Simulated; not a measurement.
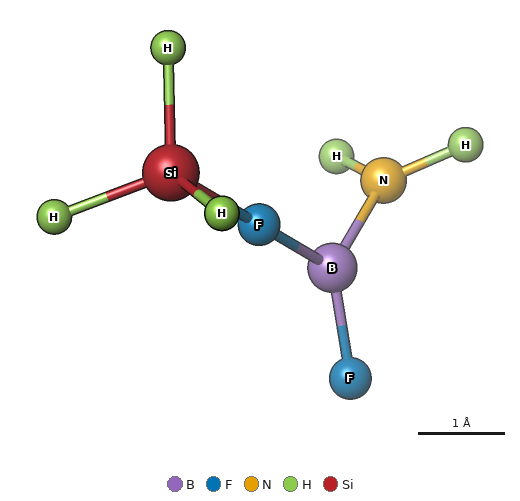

The starting structure (ball-and-stick view, seen at a tilt). Bond lengths as drawn: B–F 1.32 to 1.57 Å, B–N 1.55 Å, F–Si 1.89 Å, H–N 1.06 Å and H–Si 1.46 Å.

**BSiNH₅F₂: geometry relaxation (part 1 of 2)**

- system: BSiNH₅F₂, multiplicity 2
- method: UKS PBE-D4/cc-pVDZ

The input holds or restrains some coordinates. It belongs to a series of runs on one base structure; here: pulled along the bonds that form and break, towards end A.

The input:
```yaml
crystal:
  periodic: [false, false, false]
  atoms:
    - { symbol: B, position_ang: [0.0, 0.0, 0.0] }
    - { symbol: F, position_ang: [0.0, 0.0, 1.57] }
    - { symbol: "N", position_ang: [1.3423, 0.0, -0.775] }
    - { symbol: H, position_ang: [1.8089, -0.9179, -1.0268] }
    - { symbol: H, position_ang: [1.7937, 0.9179, -1.0532] }
    - { symbol: F, position_ang: [-1.1431, 0.0, -0.66] }
    - { symbol: Si, position_ang: [0.0, 0.0, 3.46] }
    - { symbol: H, position_ang: [-0.7436, -1.1581, 3.9474] }
    - { symbol: H, position_ang: [1.3747, -0.0649, 3.9474] }
    - { symbol: H, position_ang: [-0.6311, 1.223, 3.9474] }
magnetization:
  spin_polarized: true
  initial_magnetization: 1
basis:
  gaussian: { orbitals: cc-pVDZ }
hamiltonian:
  xc: pbe
  dispersion: d4
relax:
  f_tol: 0.15
  max_steps: 25
  restrain:
    - { distance: [1, 6], at: 2.79, k: 30.0 }
    - { distance: [0, 1], at: 1.32, k: 30.0 }
```

Run on 4 threads of Arm Neoverse V2, 24 GiB of memory available, shared host.

Run as:
```bash
dft run input.yaml --threads 4 --pin off --max-ram 5120MiB --backend cpu --events-out ev --progress --plain --runs-dir out
```

What the program printed:
```
The last accepted step is kept in [file] (removed where the run ends without a failure and the disk answers)
Engine: dft, aarch64-unknown-linux-gnu
Functional definition: PBE
  parameter kappa = 0.804
  parameter beta = 0.06672455060314922
  exchange = pbe_x(kappa = kappa, mu = beta*pi^2/3)
  correlation = pbe_c(beta = beta)
1152 factors; their error is unknown
mean field evaluation 1: about -15538.7713 eV, gradient 4.4e1 eV
mean field evaluation 2: about -15490.4692 eV, gradient 8.8e1 eV
mean field evaluation 4: about -15546.0828 eV, gradient 1.1e1 eV
mean field evaluation 8: about -15546.5877 eV, gradient 6.1e-1 eV
mean field evaluation 16: about -15546.5463 eV, gradient 4.9e-3 eV
mean field evaluation 32: about -15545.7607 eV, gradient 7.8e0 eV
mean field -15546.54633069 eV, -571.3250398252 hartree, gradient 3.4e-6 eV, S^2 0.752581; 3 other end points of the search recorded, 0 dependent functions left out
the calculation of the forces begins
reference -15546.54637482 eV, -571.3250414468 hartree; 25, 24 occupied and 74, 75 virtual orbitals, 1152 factors
relax step   1: F+E_penalty+E_count = -15546.69443595 eV  Δ(F+E_penalty+E_count) = +0.000e0 eV  max|allowed force component| = 3.579e0 eV/Å  E_restraint = 13.08750000 eV  max|allowed force component, restraints' pulls added| = 3.794e1 eV/Å  Δτ_max = 0.0000 Å  (71 SCF iters, accepted)
  distance F 1 - Si 6 = 1.8900 Å
  distance B 0 - F 1 = 1.5700 Å
these checks for a lower state are left out or cut short: starts, cluster_reference, orbital_swaps, neighbouring_geometries, increment
1152 factors; their error is unknown
mean field -15547.77027728 eV, -571.3700190328 hartree, gradient 2.2e-5 eV, S^2 0.753286; 0 other end points of the search recorded, 0 dependent functions left out
[... from here on the field's lines of each further geometry are left out, up to the last ...]
relax step   2: F+E_penalty+E_count = -15547.92029738 eV  Δ(F+E_penalty+E_count) = -1.226e0 eV  max|allowed force component| = 2.889e0 eV/Å  E_restraint = 4.49579419 eV  max|allowed force component, restraints' pulls added| = 2.226e1 eV/Å  Δτ_max = 0.1948 Å  (35 SCF iters, accepted)
relax step   3: F+E_penalty+E_count = -15548.20853825 eV  Δ(F+E_penalty+E_count) = -2.882e-1 eV  max|allowed force component| = 3.939e0 eV/Å  E_restraint = 0.41019187 eV  max|allowed force component, restraints' pulls added| = 5.165e0 eV/Å  Δτ_max = 0.1950 Å  (35 SCF iters, accepted)
relax step   4: F+E_penalty+E_count = -15548.57918304 eV  Δ(F+E_penalty+E_count) = -3.706e-1 eV  max|allowed force component| = 4.355e-1 eV/Å  E_restraint = 0.01477972 eV  max|allowed force component, restraints' pulls added| = 6.972e-1 eV/Å  Δτ_max = 0.1920 Å  (32 SCF iters, accepted)
relax step   5: F+E_penalty+E_count = -15548.71494505 eV  Δ(F+E_penalty+E_count) = -1.358e-1 eV  max|allowed force component| = 3.751e-1 eV/Å  E_restraint = 0.02323560 eV  max|allowed force component, restraints' pulls added| = 8.183e-1 eV/Å  Δτ_max = 0.1942 Å  (32 SCF iters, accepted)
relax step   6: F+E_penalty+E_count = -15548.79966387 eV  Δ(F+E_penalty+E_count) = -8.472e-2 eV  max|allowed force component| = 8.532e-1 eV/Å  E_restraint = 0.01039898 eV  max|allowed force component, restraints' pulls added| = 8.254e-1 eV/Å  Δτ_max = 0.2000 Å  (33 SCF iters, accepted)
relax step   7: F+E_penalty+E_count = -15548.95793558 eV  Δ(F+E_penalty+E_count) = -1.583e-1 eV  max|allowed force component| = 2.015e0 eV/Å  E_restraint = 0.00694180 eV  max|allowed force component, restraints' pulls added| = 2.015e0 eV/Å  Δτ_max = 0.2000 Å  (34 SCF iters, accepted)
relax step   8: F+E_penalty+E_count = -15549.31810638 eV  Δ(F+E_penalty+E_count) = -3.602e-1 eV  max|allowed force component| = 1.327e0 eV/Å  E_restraint = 0.01329130 eV  max|allowed force component, restraints' pulls added| = 1.327e0 eV/Å  Δτ_max = 0.2000 Å  (35 SCF iters, accepted)
relax step   9: F+E_penalty+E_count = -15549.56343906 eV  Δ(F+E_penalty+E_count) = -2.453e-1 eV  max|allowed force component| = 5.878e-1 eV/Å  E_restraint = 0.01322487 eV  max|allowed force component, restraints' pulls added| = 4.387e-1 eV/Å  Δτ_max = 0.1998 Å  (35 SCF iters, accepted)
relax step  10: F+E_penalty+E_count = -15549.60489949 eV  Δ(F+E_penalty+E_count) = -4.146e-2 eV  max|allowed force component| = 6.137e-1 eV/Å  E_restraint = 0.01252242 eV  max|allowed force component, restraints' pulls added| = 3.350e-1 eV/Å  Δτ_max = 0.1314 Å  (30 SCF iters, accepted)
relax step  11: F+E_penalty+E_count = -15549.62358603 eV  Δ(F+E_penalty+E_count) = -1.869e-2 eV  max|allowed force component| = 8.363e-1 eV/Å  E_restraint = 0.01149504 eV  max|allowed force component, restraints' pulls added| = 4.815e-1 eV/Å  Δτ_max = 0.1992 Å  (30 SCF iters, accepted)
relax step  12: F+E_penalty+E_count = -15549.62926249 eV  Δ(F+E_penalty+E_count) = -5.676e-3 eV  max|allowed force component| = 8.109e-1 eV/Å  E_restraint = 0.01735797 eV  max|allowed force component, restraints' pulls added| = 5.501e-1 eV/Å  Δτ_max = 0.1944 Å  (31 SCF iters, rejected (line search))
relax step  13: F+E_penalty+E_count = -15549.64419100 eV  Δ(F+E_penalty+E_count) = -2.060e-2 eV  max|allowed force component| = 6.238e-1 eV/Å  E_restraint = 0.00999193 eV  max|allowed force component, restraints' pulls added| = 1.936e-1 eV/Å  Δτ_max = 0.0931 Å  (30 SCF iters, accepted)
relax step  14: F+E_penalty+E_count = -15549.65285807 eV  Δ(F+E_penalty+E_count) = -8.667e-3 eV  max|allowed force component| = 6.169e-1 eV/Å  E_restraint = 0.01033352 eV  max|allowed force component, restraints' pulls added| = 1.446e-1 eV/Å  Δτ_max = 0.1000 Å  (30 SCF iters, accepted)
relax step  15: F+E_penalty+E_count = -15549.66570933 eV  Δ(F+E_penalty+E_count) = -1.285e-2 eV  max|allowed force component| = 5.992e-1 eV/Å  E_restraint = 0.01180725 eV  max|allowed force component, restraints' pulls added| = 1.632e-1 eV/Å  Δτ_max = 0.1337 Å  (30 SCF iters, accepted)
relax step  16: F+E_penalty+E_count = -15549.67985276 eV  Δ(F+E_penalty+E_count) = -1.414e-2 eV  max|allowed force component| = 5.865e-1 eV/Å  E_restraint = 0.01050458 eV  max|allowed force component, restraints' pulls added| = 3.349e-1 eV/Å  Δτ_max = 0.1950 Å  (30 SCF iters, accepted)
the calculation of the forces begins
reference -15549.54894423 eV, -571.4353838378 hartree; 25, 24 occupied and 74, 75 virtual orbitals, 1152 factors
relax step  17: F+E_penalty+E_count = -15549.70194700 eV  Δ(F+E_penalty+E_count) = -2.209e-2 eV  max|allowed force component| = 5.668e-1 eV/Å  E_restraint = 0.00978415 eV  max|allowed force component, restraints' pulls added| = 1.107e-1 eV/Å  Δτ_max = 0.1962 Å  (30 SCF iters, accepted)
  distance F 1 - Si 6 = 2.7980 Å
  distance B 0 - F 1 = 1.3442 Å
1152 factors; their error is unknown
mean field evaluation 160: about -15541.9605 eV, gradient 4.5e1 eV
```

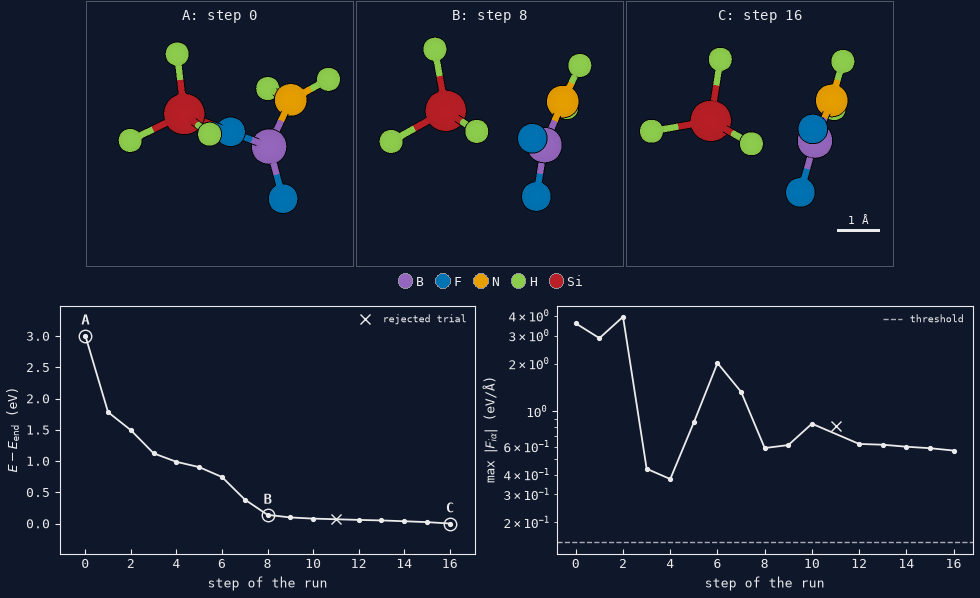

Frames of the restrained relaxation (ball-and-stick view, seen at a tilt) above the curves, on which the letters mark them (the first geometry is step 0 here and step 1 in the log).

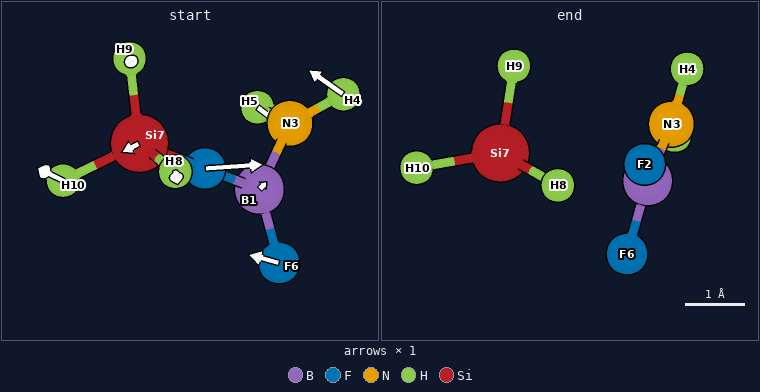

Before (left) and after (right) the restrained relaxation, at one scale (ball-and-stick view, seen at a tilt). The white arrows give the displacements, at true length. Over 16 geometry steps the energy falls by 3.008 eV. Largest force component: 3.6 eV/Å at the start, 0.57 eV/Å at the end. The line search rejected the trial step at point 11 (counted from 0) and went back. The atom that moves furthest after the best rigid fit is F2 (1.03 Å). Largest moves by element: F 1.03 Å, H 0.81 Å, Si 0.36 Å, B 0.20 Å, N 0.04 Å. Distances before and after: F2–Si7 1.890 → 2.798 Å, B1–F2 1.570 → 1.344 Å, B1–N3 1.550 → 1.400 Å, Si7–H10 1.460 → 1.521 Å. Bonds break: F2–Si7 (1.89 → 2.80 Å). Among the angles that change: H4–N3–H5 120.0° → 115.2°, F2–B1–F6 120.0° → 117.4°, B1–N3–H4 120.0° → 122.4°. (Atoms are counted from 1 in the order of the input.)

```
mean field -15549.54889968 eV, -571.4353822005 hartree, gradient 1.1e-5 eV, S^2 0.752269; 1 other end points of the search recorded, 0 dependent functions left out
the calculation of the forces begins
reference -15549.54894423 eV, -571.4353838378 hartree; 25, 24 occupied and 74, 75 virtual orbitals, 1152 factors
Total energy: -15549.70199155 eV, -571.4410082229 hartree
Atom 0 at     0.142246    -0.119657    -0.037182 Å, force    -0.003181     0.400273    -0.566839 eV/Å
Atom 1 at     0.062275    -0.885196     1.064890 Å, force     0.005452    -0.451869     0.361275 eV/Å
Atom 2 at     1.329783    -0.033323    -0.773936 Å, force    -0.016001    -0.006451     0.014387 eV/Å
Atom 3 at     2.173231    -0.537622    -0.510146 Å, force     0.004246    -0.001276     0.000621 eV/Å
Atom 4 at     1.408290     0.530582    -1.617282 Å, force     0.001431     0.005811     0.007990 eV/Å
Atom 5 at    -0.968522     0.558481    -0.405625 Å, force     0.042491    -0.031116     0.009175 eV/Å
Atom 6 at    -0.166945     0.283622     3.596728 Å, force     0.023338     0.112669     0.216811 eV/Å
Atom 7 at    -0.938671    -1.010683     3.658362 Å, force    -0.001629     0.019858     0.017373 eV/Å
Atom 8 at     1.327538     0.020857     3.632841 Å, force    -0.110709     0.023135    -0.008043 eV/Å
Atom 9 at    -0.567425     1.192941     4.748550 Å, force     0.054560    -0.071035    -0.052750 eV/Å
Dipole moment:     0.495818    -0.011105    -0.461093 e Å
```

Trajectory as extended XYZ (Å, eV, eV/Å), 17 frames, from step=1 to step=17:
```
10
Properties=species:S:1:pos:R:3:forces:R:3 step=1 energy=-15546.69444
B     0.0000    0.0000    0.0000    3.5785  -0.1375  -1.5214
F     0.0000    0.0000    1.5700   -0.3241  -0.0029  -3.4356
N     1.3423    0.0000   -0.7750   -1.6930   0.0393   1.1047
H     1.8089   -0.9179   -1.0268   -0.5074   1.5284   0.3627
H     1.7937    0.9179   -1.0532   -0.4881  -1.5149   0.3466
F    -1.1431    0.0000   -0.6600   -0.5833   0.0721   0.4361
Si    0.0000    0.0000    3.4600    0.0225   0.0162   1.9721
H    -0.7436   -1.1581    3.9474   -0.4586  -0.7111   0.2354
H     1.3747   -0.0649    3.9474    0.8441  -0.0409   0.2538
H    -0.6311    1.2230    3.9474   -0.3906   0.7512   0.2456
10
Properties=species:S:1:pos:R:3:forces:R:3 step=2 energy=-15547.92030
B     0.0279   -0.0036   -0.0539    2.4664   0.0618   0.1580
F     0.0006   -0.0003    1.3752   -0.2506  -0.0390  -2.8891
N     1.3317    0.0004   -0.7760   -1.1532  -0.0354   0.5946
H     1.8026   -0.8966   -1.0204   -0.2862   1.0413   0.1859
H     1.7871    0.8974   -1.0478   -0.3023  -1.0359   0.1838
F    -1.1478    0.0022   -0.6633   -0.4797   0.0045   0.0884
Si    0.0000    0.0003    3.6288    0.0029  -0.0029   0.6616
H    -0.7628   -1.1879    3.9712   -0.4799  -0.7481   0.3351
H     1.4101   -0.0666    3.9718    0.8925  -0.0419   0.3435
H    -0.6475    1.2547    3.9716   -0.4098   0.7957   0.3382
```

Cost: the PBE-D4/cc-pVDZ relaxation behind this (10 atoms in its input) took 25 s on 4 threads of Arm Neoverse V2. The machine was shared, and the program was a development build.
